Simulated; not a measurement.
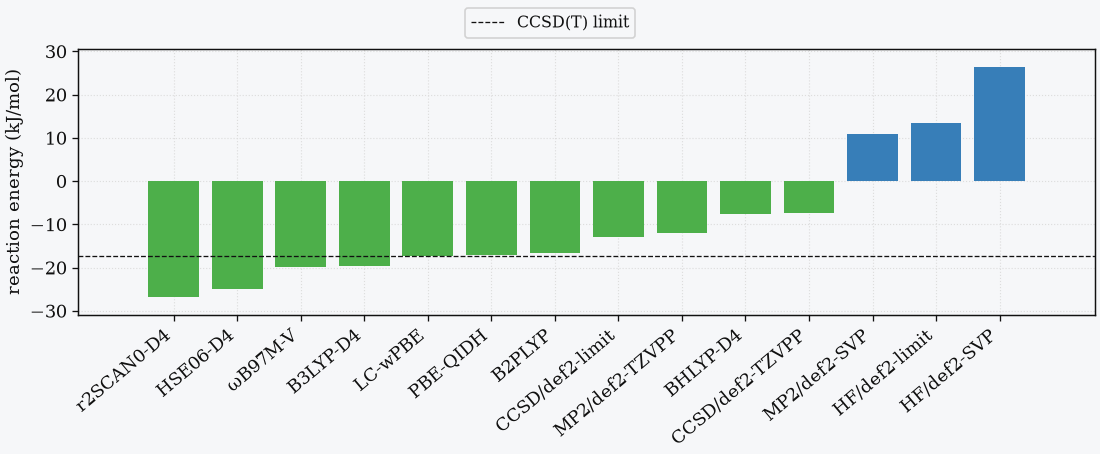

Electronic reaction energy of C₂H₆S₂ (CSSC) + Cl ([Cl]) [doublet] → C₂H₅S₂ ([CH2]SSC) [doublet] + HCl (Cl) (SMILES in brackets) at several levels (functionals in def2-TZVPP unless a basis is named), isolated molecules at PBE0-D4 triple-zeta geometries, minima by their frequencies, no zero-point or thermal terms. The line is frozen-core CCSD(T) at the basis limit (MP2 extrapolated from triple and quadruple zeta, plus CCSD(T) less MP2 in a smaller set). PBE-QIDH and B2PLYP hold a correlation term that converges slowly with the basis, so part of the distance to the limit is basis error. No dispersion term is added to LC-wPBE, PBE-QIDH and B2PLYP. The distance of MP2/def2-TZVPP, CCSD/def2-TZVPP, MP2/def2-SVP and HF/def2-SVP to the limit includes basis error. The limit lies 5.6 kJ/mol from CCSD(T)/def2-TZVPP, so the line itself is uncertain by a part of that.

Q: What do zero-point energy and temperature add?

A: Zero-point change −19.1 kJ/mol; at 298.15 K and 1 bar the CCSD(T) limit plus thermal terms gives an enthalpy of reaction of −33.7 and a free energy of −42.5 kJ/mol (harmonic PBE0-D4 modes, ideal gas).

Q: Give the values.

A:
```csv
level,kJ/mol,less CCSD(T) limit
r2SCAN0-D4,−26.8,−9.5
HSE06-D4,−24.8,−7.5
ωB97M-V,−19.8,−2.5
B3LYP-D4,−19.7,−2.4
LC-wPBE,−17.3,0.1
PBE-QIDH,−17.0,0.3
B2PLYP,−16.7,0.6
CCSD/def2-limit,−13.0,4.3
MP2/def2-TZVPP,−12.0,5.3
BHLYP-D4,−7.6,9.7
CCSD/def2-TZVPP,−7.4,9.9
MP2/def2-SVP,11.0,28.3
HF/def2-limit,13.4,30.7
HF/def2-SVP,26.4,43.7
CCSD(T) limit,−17.3,0.0
```

Note: one conformer of each flexible molecule.
